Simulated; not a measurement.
**SbB2N: single-point calculation (part 1 of 2)**

The run: single-point calculation of SbB2N (Pmn2₁, 8 atoms in the cell). Method and program: DFT, HSE06, plane waves, PAW, no spin polarisation (unnamed code).

The structure was built on a prototype by a generator; it need not be a known phase. The geometry comes from this level: r2SCAN. Figures and captions count atoms from 1; the log counts them from 0 in places.

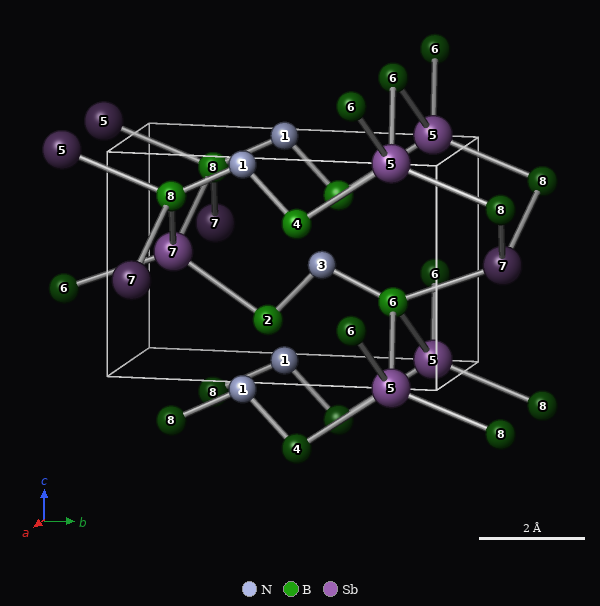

Fig. 1: The structure as given in the input (ball-and-stick view of the cell of the calculation, seen slightly off an axis; neighbours outside the cell are drawn fainter; atoms are numbered from 1 in the order of the input).

Input file:
```yaml
crystal:
  lattice:
    - [3.3077276146, 0.0, 0.0]
    - [0.0, 6.4732610901, 0.0]
    - [0.0, 0.0, 4.3480167429]
  atoms:
    - { symbol: "N", position: [0.0, 0.4112873689, -0.0310987299] }
    - { symbol: B, position: [0.5, 0.4245798465, 0.214483689] }
    - { symbol: "N", position: [0.5, 0.5887126311, 0.4689012701] }
    - { symbol: B, position: [0.0, 0.5754201535, 0.714483689] }
    - { symbol: Sb, position: [0.0, 0.8627133739, 0.0006523718] }
    - { symbol: B, position: [0.5, 0.8051262783, 0.3159626692] }
    - { symbol: Sb, position: [0.5, 0.1372866261, 0.5006523718] }
    - { symbol: B, position: [0.0, 0.1948737217, 0.8159626692] }
kpoints:
  mp_grid: { grid: [4, 2, 4] }
  band_path:
    path:
      - [0.0, 0.0, 0.0]
      - [0.5, 0.0, 0.0]
      - [0.5, 0.5, 0.0]
      - [0.0, 0.5, 0.0]
      - [0.0, 0.0, 0.5]
      - [0.5, 0.0, 0.5]
      - [0.5, 0.5, 0.5]
      - [0.0, 0.5, 0.5]
      - [0.0, 0.5, 0.1]
      - [0.0, 0.0, 0.1]
    npoints: 1
hamiltonian:
  xc: hse06
scf:
  occupations: { method: fermi_dirac, width: 0.02 }
  n_extra_bands: 6
output:
  forces: true
  stress: true
  eigenvalues: true
  write_density: true
  write_potential: true
  elf: true
  volumetric_format: npy
```

Launch command:
```bash
dft run input.yaml --threads 4 --pin off --max-ram 6451MiB --backend cpu --events-out ev --progress --plain --runs-dir out
```

The program's output:
```
Warning: output.stress: scf.convergence.dr2_threshold = 1e-7 eV (the SCF's general default) is looser than the 8e-10 eV advised for a printed stress (1e-10 eV for each atom of the cell: 8). What an SCF threshold leaves in a stress goes as its square root, and in the free energy as the threshold itself, and one threshold admits the most on a small cell: of the crystals measured, under no hybrid functional and no lock of the moments, on runs that ended without the residual-converged pass, on stresses that held no estimate of that error, the worst erred by over 100 MPa in a component at 1e-7 eV an atom and by under 5 at 1e-10. Set scf.convergence.dr2_threshold to 8e-10 eV or tighter. The threshold is an SCF's pass mark: one that does not reach it within its budget of iterations ends unconverged, or closes short of it on a stop that the run arms, and scf.convergence.dr2_threshold's page says what that costs each kind of run
Warning: output.stress: scf.exx.energy_threshold = 1e-6 eV is looser than the 8e-8 eV advised for a stress under a hybrid functional (1e-8 eV for each atom of the cell: 8). Every SCF of the exchange loop can meet its threshold on dr2 while the loop round them stops early: no threshold on dr2 bounds what that leaves in the stress. Set scf.exx.energy_threshold to 8e-8 eV or tighter. The threshold is the loop's pass mark: a loop that does not reach it within its budget of cycles ends unconverged, and scf.exx.energy_threshold's page has the law
scf.n_extra_bands = 6 over 26 filled bands (N_el = 52.0): the run solves 32 bands
Engine: dft, aarch64-unknown-linux-gnu
Pseudopotentials: kind: paw
Pseudopotential: N, paw, valence charge 5, recommended cutoff 420 eV (normal), N.paw
Pseudopotential: B, paw, valence charge 3, recommended cutoff 420 eV (normal), B.paw
Pseudopotential: Sb, paw, valence charge 15, recommended cutoff 420 eV (normal), Sb.paw
Functional definition: HSE06
  parameter a = 0.25
  parameter omega = 0.11/bohr
  exchange = pbe_x - a*pbe_x_sr(omega) + a*exact_x_sr(omega)
  correlation = pbe_c
Crystal: 8 atoms, lattice volume = 93.099 Å³
Basis set: ecut = 420 eV, 1813 PW (Γ), exchange–correlation on 48×90×60 points (8 copies of the dense FFT grid, shifted against one another)
Bands: 32, of which v1, the nominal top of the filled ones, is band 26 counted from 1 (25 counted from 0)
Symmetry: 4 space group operations
Space group: Pmn21 (ITA 31), of the structure as read, at distance tolerance 4.5e-5 Å
k-points: 18 of 32 (time reversal used)
Non-local potential: N, projectors of the file, l = 0: 2, l = 1: 2, l = 2: 1
Non-local potential: B, projectors of the file, l = 0: 2, l = 1: 2, l = 2: 1
Non-local potential: Sb, projectors of the file, l = 0: 2, l = 1: 2, l = 2: 2, l = 3: 2
PAW form: soft (Blöchl's): semilocal exchange-correlation on the pseudo side does not see the compensation charge
PAW frozen core: N, regenerated for the run's functional, and the local potential with it (the file was generated under x = pbe(κ = 0.804, μ = 0.2195149727645171), c = pbe(β = 0.06672455060314922))
PAW frozen core: B, regenerated for the run's functional, and the local potential with it (the file was generated under x = pbe(κ = 0.804, μ = 0.2195149727645171), c = pbe(β = 0.06672455060314922))
PAW frozen core: Sb, regenerated for the run's functional, and the local potential with it (the file was generated under x = pbe(κ = 0.804, μ = 0.2195149727645171), c = pbe(β = 0.06672455060314922))
PAW one-centre angular grid: N, 110 points (default); XC on 64 Gauss nodes
PAW one-centre angular grid: B, 110 points (default); XC on 64 Gauss nodes
PAW one-centre angular grid: Sb, 590 points (default); XC on 64 Gauss nodes
Initial density: superposition of atomic densities (neutral atoms: chi_scale 0, normalization atom), corrected by the library's trained network
Initial wavefunctions: pseudopotential atomic-orbital guess
Functional: x = pbe(κ = 0.804, μ = 0.2195149727645171), c = pbe(β = 0.06672455060314922), warm-up for x = pbe(κ = 0.804, μ = 0.2195149727645171) + 0.25 (exact − pbe) at short range (hse, ω = 0.20786987370883472 Å⁻¹), c = pbe(β = 0.06672455060314922); HSE06 as pw.x's `hse` composes it (authors' and Libxc's form: `xc: wpbeh`)
SCF iter   1: F=—  HF=-14356.926607 eV  |F-HF|=—  |Δ(HF+E_count)|=         —  Δρ=6.60e-3  dr2=5.81e-2  ethr=1.77e-3  ⟨swp⟩=7.9  Hψ=2526  notcnv=0
preconditioner: auto → Kerker (q_TF=auto, 2.476 Å⁻¹)  [metal: Δε(μ)=0.047 eV  Ē_g=10.531 eV  σ=0.020 eV  W_gap=0.47  n_scr=24 (ndim 8)  ℏωp=21.8 eV  f_vac=0.000  D(μ)=2.76/eV (n_scr^D=16)]
SCF iter   2: F=—  HF=-14356.920765 eV  |F-HF|=—  |Δ(HF+E_count)|=   5.84e-3  Δρ=3.58e-3  dr2=1.80e-2  ethr=1.12e-4  ⟨swp⟩=5.2  Hψ=1329  notcnv=0  defer=27
preconditioner: auto → none  [insulator: Δε(μ)=0.058 eV  Ē_g=10.512 eV  σ=0.020 eV  W_gap=0.58  n_scr=24 (ndim 8)  ℏωp=21.8 eV  f_vac=0.000  D(μ)=2.81/eV (n_scr^D=16)]
SCF iter   3: F=—  HF=-14356.919518 eV  |F-HF|=—  |Δ(HF+E_count)|=   1.25e-3  Δρ=1.37e-3  dr2=5.96e-3  ethr=3.46e-5  ⟨swp⟩=5.4  Hψ=1605  notcnv=0  defer=32
iter 4 solved again at ethr=1.13e-6 eV; its pass at ethr=1.15e-5 eV (dr2=5.89e-4 eV) is discarded
SCF iter   4: F=—  HF=-14356.918622 eV  |F-HF|=—  |Δ(HF+E_count)|=   8.96e-4  Δρ=4.54e-4  dr2=6.25e-4  ethr=1.13e-6  ⟨swp⟩=2.3  Hψ=2550  notcnv=0  defer=2
SCF iter   5: F=—  HF=-14356.918539 eV  |F-HF|=—  |Δ(HF+E_count)|=   8.33e-5  Δρ=1.64e-4  dr2=5.53e-5  ethr=1.13e-6  ⟨swp⟩=3.1  Hψ=1103  notcnv=0  defer=2
SCF iter   6: F=—  HF=-14356.918538 eV  |F-HF|=—  |Δ(HF+E_count)|=   2.37e-8  Δρ=4.17e-5  dr2=1.17e-6  ethr=1.06e-7  ⟨swp⟩=4.1  Hψ=1297  notcnv=0  defer=2
SCF iter   7: F=—  HF=-14356.918539 eV  |F-HF|=—  |Δ(HF+E_count)|=   5.34e-7  Δρ=2.17e-5  dr2=2.97e-7  ethr=2.25e-9  ⟨swp⟩=4.2  Hψ=1640  notcnv=0
SCF iter   8: F=—  HF=-14356.918539 eV  |F-HF|=—  |Δ(HF+E_count)|=   1.59e-9  Δρ=9.17e-6  dr2=9.32e-8  ethr=5.70e-10  ⟨swp⟩=3.7  Hψ=1433  notcnv=0
SCF iter   9: F=—  HF=-14356.918539 eV  |F-HF|=—  |Δ(HF+E_count)|=   3.32e-8  Δρ=2.32e-6  dr2=5.88e-9  ethr=1.79e-10  ⟨swp⟩=3.0  Hψ=1288  notcnv=0
SCF iter  10: F=-14356.918539 eV  HF=-14356.918539 eV  |F-HF|=2.36e-11  |Δ(HF+E_count)|=   1.44e-9  Δρ=2.85e-7  dr2=5.52e-11  ethr=1.13e-11  ⟨swp⟩=3.7  Hψ=1447  notcnv=0
SCF 1 converged in 10 iterations: F = -14356.918539 eV  dr2 = 5.52e-11
  greatest PAW one-centre occupation: 0.996 electrons in one spin orbital (limit 2), on the Sb atom at site 6 (counted from 0), in its partial waves of l = 2
Initial density: handed on by an earlier stage of this run
Initial wavefunctions: those handed on with the density
Functional: x = pbe(κ = 0.804, μ = 0.2195149727645171) + 0.25 (exact − pbe) at short range (hse, ω = 0.20786987370883472 Å⁻¹), c = pbe(β = 0.06672455060314922); HSE06 as pw.x's `hse` composes it (authors' and Libxc's form: `xc: wpbeh`)
Exchange kernel: α = 0.2500, screened, ω = 0.2079 Å⁻¹, Wigner–Seitz truncation, v(0) = 1015.3089 eV·Å³, q-mesh 4×2×4, nearest image of the exchange supercell L = 12.95 Å, pair-density grid 18×32×24, without the augmentation charges, whose exchange is taken in its separable form by FFT convolution over the k-point mesh (sized by the pseudopotential files, 24×45×30 at the most), smooth part of the exact exchange by density-matrix convolution
Frozen-core exchange: fock
iter 1 solved again at ethr=1.10e-4 eV; its pass at ethr=1.00e-1 eV (dr2=5.72e-2 eV) is discarded
SCF iter   1: F=—  HF=-14365.568333 eV  |F-HF|=—  |Δ(HF+E_count)|=         —  Δρ=8.48e-3  dr2=7.12e-2  ethr=1.10e-4  ⟨swp⟩=5.2  Hψ=2867  notcnv=0
preconditioner: auto → none  [insulator: Δε(μ)=0.263 eV  Ē_g=12.200 eV  σ=0.020 eV  W_gap=1.00  n_scr=24 (ndim 8)  ℏωp=21.8 eV  f_vac=0.000  D(μ)=0.01/eV (n_scr^D=0)]
SCF iter   2: F=—  HF=-14365.578487 eV  |F-HF|=—  |Δ(HF+E_count)|=   1.02e-2  Δρ=4.24e-3  dr2=1.82e-2  ethr=1.10e-4  ⟨swp⟩=4.4  Hψ=1564  notcnv=0
SCF iter   3: F=—  HF=-14365.576411 eV  |F-HF|=—  |Δ(HF+E_count)|=   2.08e-3  Δρ=2.39e-3  dr2=3.81e-3  ethr=3.37e-5  ⟨swp⟩=4.6  Hψ=1518  notcnv=0  defer=2
SCF iter   4: F=—  HF=-14365.575177 eV  |F-HF|=—  |Δ(HF+E_count)|=   1.23e-3  Δρ=6.83e-4  dr2=2.31e-4  ethr=7.09e-6  ⟨swp⟩=3.6  Hψ=1345  notcnv=0  defer=4
SCF iter   5: F=—  HF=-14365.575172 eV  |F-HF|=—  |Δ(HF+E_count)|=   5.21e-6  Δρ=2.56e-4  dr2=6.58e-5  ethr=4.36e-7  ⟨swp⟩=3.4  Hψ=1553  notcnv=0
SCF iter   6: F=-14365.575144 eV  HF=-14365.575147 eV  |F-HF|=3.26e-6  |Δ(HF+E_count)|=   2.51e-5  Δρ=5.52e-5  dr2=4.05e-6  ethr=1.22e-7  ⟨swp⟩=3.1  Hψ=1282  notcnv=0
SCF 2 stopped early in 6 iterations: F = -14365.575144 eV  dr2 = 4.05e-6
  Residual-converged pass: ⟨swp⟩=4.3  Hψ=1829  notcnv=0  max |occ|·‖R‖ = 6.6e-6 eV (tolerance 6.7e-6 eV)  dr2=4.25e-6  dr2_onsite=1.34e-7  max |Δocc| = 7.6e-10
hybrid outer 1: dexx = +3.530e-2 eV, tail = 7.92e-5 eV
Exchange kernel: α = 0.2500, screened, ω = 0.2079 Å⁻¹, Wigner–Seitz truncation, v(0) = 1015.3089 eV·Å³, q-mesh 4×2×4, nearest image of the exchange supercell L = 12.95 Å, pair-density grid 18×32×24, without the augmentation charges, whose exchange is taken in its separable form by FFT convolution over the k-point mesh (sized by the pseudopotential files, 24×45×30 at the most), smooth part of the exact exchange by density-matrix convolution
Frozen-core exchange: fock
SCF iter   1: F=—  HF=-14365.575160 eV  |F-HF|=—  |Δ(HF+E_count)|=         —  Δρ=3.50e-5  dr2=1.43e-6  ethr=7.61e-7  ⟨swp⟩=4.9  Hψ=1328  notcnv=0
preconditioner: auto → none  [insulator: Δε(μ)=0.416 eV  Ē_g=12.198 eV  σ=0.020 eV  W_gap=1.00  n_scr=24 (ndim 8)  ℏωp=21.8 eV  f_vac=0.000  D(μ)=0.00/eV (n_scr^D=0)]
SCF iter   2: F=—  HF=-14365.575162 eV  |F-HF|=—  |Δ(HF+E_count)|=   1.44e-6  Δρ=2.48e-5  dr2=5.79e-7  ethr=2.61e-9  ⟨swp⟩=4.3  Hψ=1720  notcnv=0
SCF iter   3: F=—  HF=-14365.575162 eV  |F-HF|=—  |Δ(HF+E_count)|=   1.45e-8  Δρ=1.12e-5  dr2=1.17e-7  ethr=1.08e-9  ⟨swp⟩=3.8  Hψ=1315  notcnv=0  defer=9
SCF iter   4: F=—  HF=-14365.575162 eV  |F-HF|=—  |Δ(HF+E_count)|=   2.59e-8  Δρ=4.65e-6  dr2=1.25e-8  ethr=2.15e-10  ⟨swp⟩=4.0  Hψ=1328  notcnv=0  defer=10
SCF iter   5: F=—  HF=-14365.575162 eV  |F-HF|=—  |Δ(HF+E_count)|=   1.72e-9  Δρ=2.03e-6  dr2=2.65e-9  ethr=2.34e-11  ⟨swp⟩=4.2  Hψ=1649  notcnv=0  defer=10
SCF iter   6: F=-14365.575162 eV  HF=-14365.575162 eV  |F-HF|=2.29e-10  |Δ(HF+E_count)|=  6.37e-10  Δρ=6.76e-7  dr2=3.43e-10  ethr=4.74e-12  ⟨swp⟩=3.3  Hψ=1111  notcnv=0  defer=12
SCF 3 converged in 6 iterations: F = -14365.575162 eV  dr2 = 3.43e-10
  Residual-converged pass: ⟨swp⟩=4.0  Hψ=1474  notcnv=0  max |occ|·‖R‖ = 2.7e-7 eV (tolerance 2.7e-7 eV)  dr2=3.18e-10  dr2_onsite=2.83e-11  max |Δocc| = 2.3e-13
```

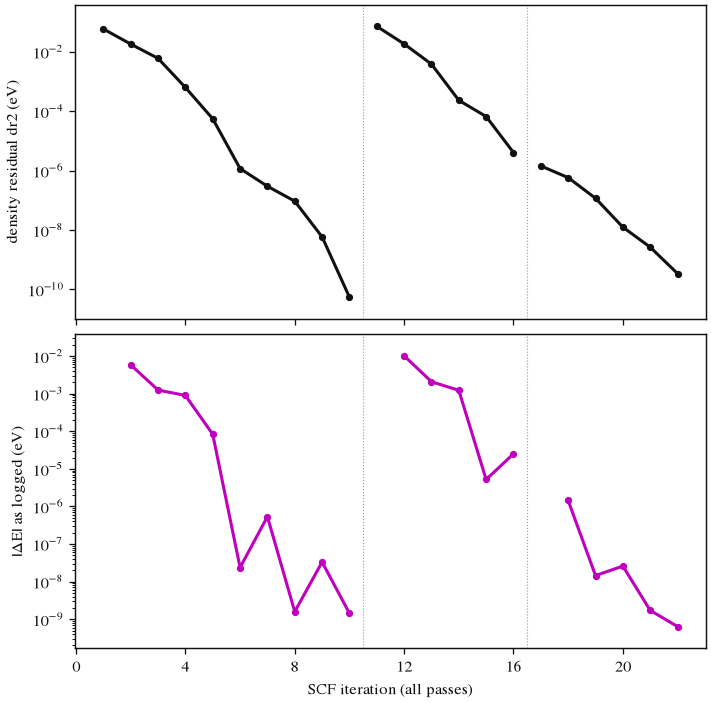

Fig. 2: Convergence of the self-consistent field: density residual dr2 and size of the energy change against the SCF iteration. The run starts with a semilocal functional; after that each stretch between dotted lines is one SCF of the hybrid functional between two exact rebuilds of the exchange operator by the outer loop. Early passes are stopped at a loose threshold. The passes take 10, 6 and 6 iterations.

Cost: the HSE06 single point behind this (8 atoms in its input) took 61 s of wall time on 4 threads of Arm Neoverse V1, with a peak memory of 1.4 GiB. The host was shared with other jobs. The unnamed code was a development build.
